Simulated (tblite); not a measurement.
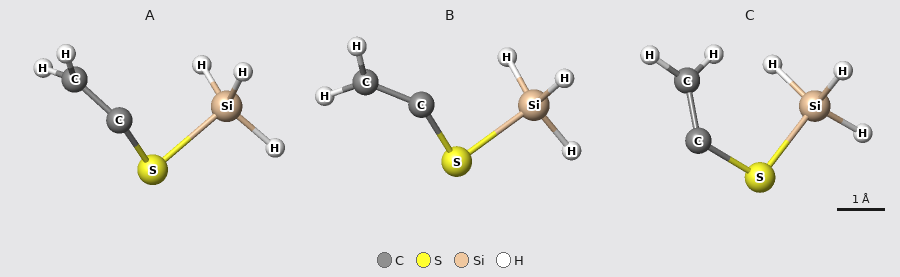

3 geometries from one relaxation of C2H5SSi (multiplicity 2), in shuffled order. Style: ball-and-stick. Shown at a tilt.

Level of theory: GFN2-xTB geometry optimisation, gas phase (tblite 0.8.0). 

Order the frames from highest to lowest energy.

Answer. C, A, B. They are steps 0, 63, 110, at +14.9 kcal/mol, +0.87 kcal/mol relative to the last. The energy falls by 14.9 kcal/mol in 110 geometry steps. An H atom moves most after the best rigid fit: 2.13 Å. By element the largest moves are H 2.13 Å, C 0.96 Å, S 0.46 Å, Si 0.42 Å. Among the contacts that change: C–S 1.768 → 1.688 Å, C–C 1.338 → 1.301 Å, S–Si 2.140 → 2.172 Å, H–Si 1.490 → 1.458 Å. Bond angles that change, for instance: C–C–S 117.4° → 138.6°, C–S–Si 107.9° → 96.8°, S–Si–H 110.9° → 102.5°. Among other motions, groups turn about C–S by about 120°. The run took 0.37 s on 1 thread of Arm Neoverse V2, with other jobs on the host.
